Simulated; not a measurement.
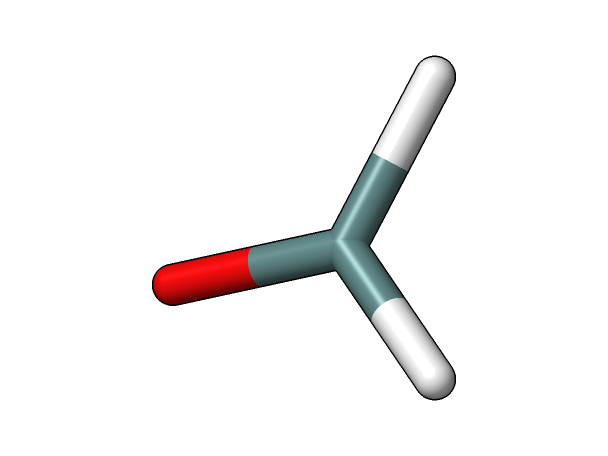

Rendered structure (stick style). Every bond is drawn as one stick, whatever its order. Colours: germanium teal, oxygen red, hydrogen white.

The geometry was computed by an optimisation with PBE0-D4/def2-TZVP.

Which formula does it have?

Answer. GeH2O, 4 atoms: 1 germanium, 2 hydrogen and 1 oxygen.

Count the bonded pairs by element.

Answer. 2 Ge–H, 1 Ge–O. Sticks follow a distance rule.

Give the symmetry (Schoenflies symbol).

Answer. C2v.

The parts below concern this one geometry. Atoms keep their numbers from picture to picture.

## Shape

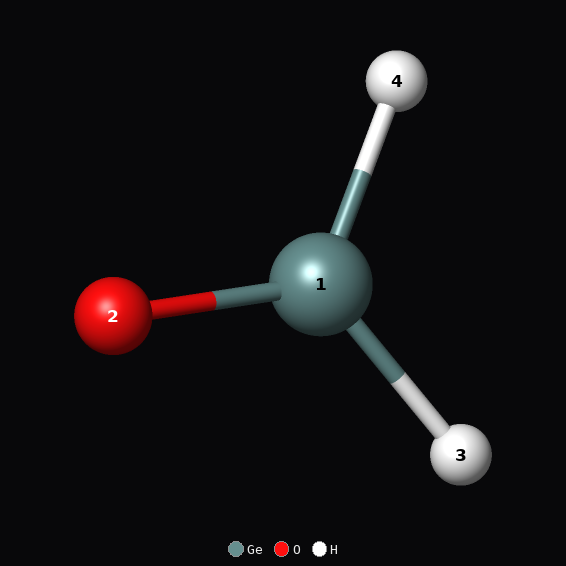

Numbered structure.

Which atoms are bonded, and how long are the bonds?

```json
{"bond": "Ge1–O2", "length (Å)": "1.632"}
{"bond": "Ge1–H3", "length (Å)": "1.542"}
{"bond": "Ge1–H4", "length (Å)": "1.542"}
```

## Dipole moment

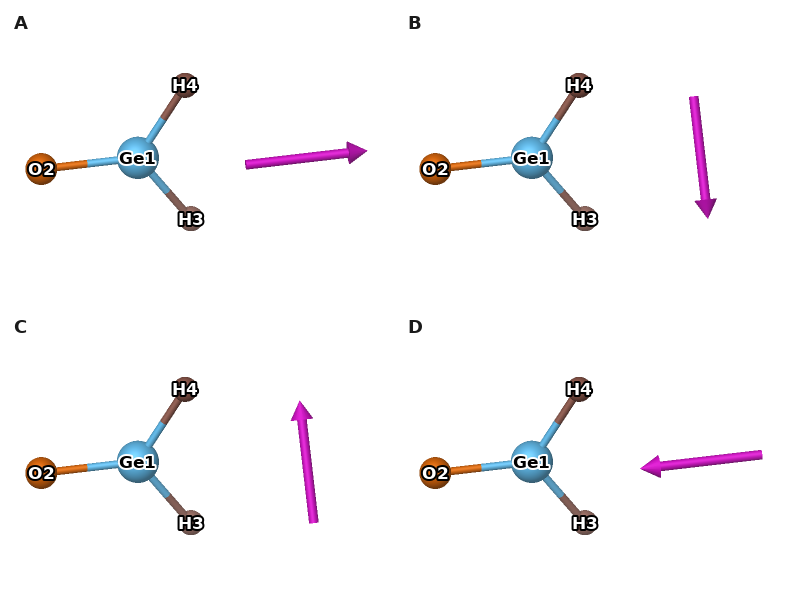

The same molecule four times, each with an arrow. Properties computed with RKS PBE0-D4/def2-TZVP.

Which arrow points along the dipole moment, from the negative to the positive end?

Answer. A. The dipole moment is 3.92 D; it points from the side of O2 to the side of H3, H4 (the outermost atoms at the two ends).

## Thermal motion

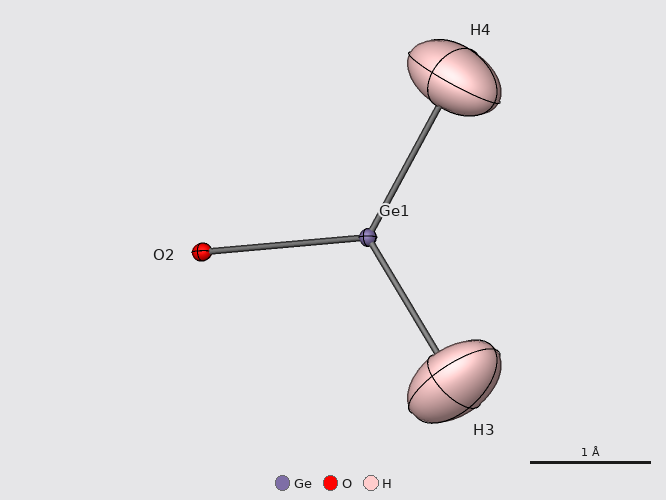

Displacement ellipsoids at the 50 % level, enlarged 2 times, from the internal vibrations of the free molecule (harmonic, no overall translation or rotation; no half-axis is drawn under 0.075 Å). Vibrations computed with RKS PBE0-D4/def2-TZVP. Temperature: 200 K.

List U_eq and the three principal root-mean-square amplitudes for each kind of atom.

```csv
atom,U_eq (Å²),rms amplitudes (Å)
Ge1,0.00003,"0.005, 0.005, 0.007"
O2,0.00037,"0.007, 0.013, 0.029"
"H3, H4",0.0143,"0.088, 0.114, 0.148"
```

## Charges

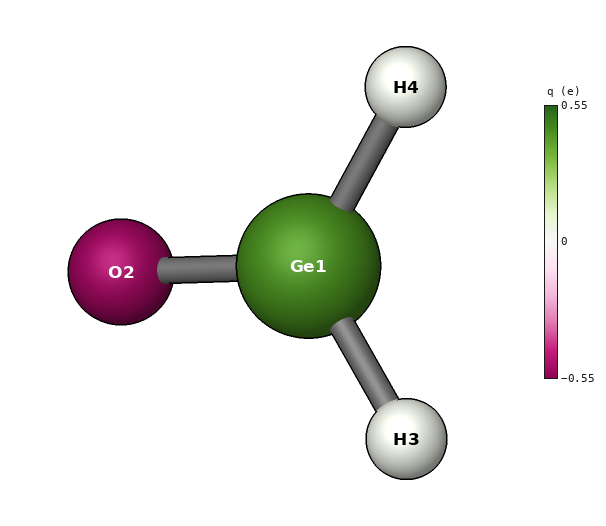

Atoms are coloured by their Mulliken charges. Method: RKS PBE0-D4/def2-TZVP.

List the Mulliken charges.

```
atom  value (e)
 Ge1       0.45
  O2      −0.51
  H3       0.03
  H4       0.03
```

Mulliken values depend strongly on the basis set and can even reverse the polarity of a bond.

Wall times with 4 atoms in the input: PBE0-D4/def2-TZVP relaxation, 6.5 s; PBE0-D4/def2-TZVP vibrational analysis, 12 s. They ran on 4 threads of Intel Xeon at 2.5 GHz. Launch command: `dft run in.yaml --threads 4 --pin off --events-out ev --progress --plain --max-ram 9574MiB`. The times give a sense of scale, and aren't a controlled comparison. The hosts were shared with other jobs. The program was a development build.
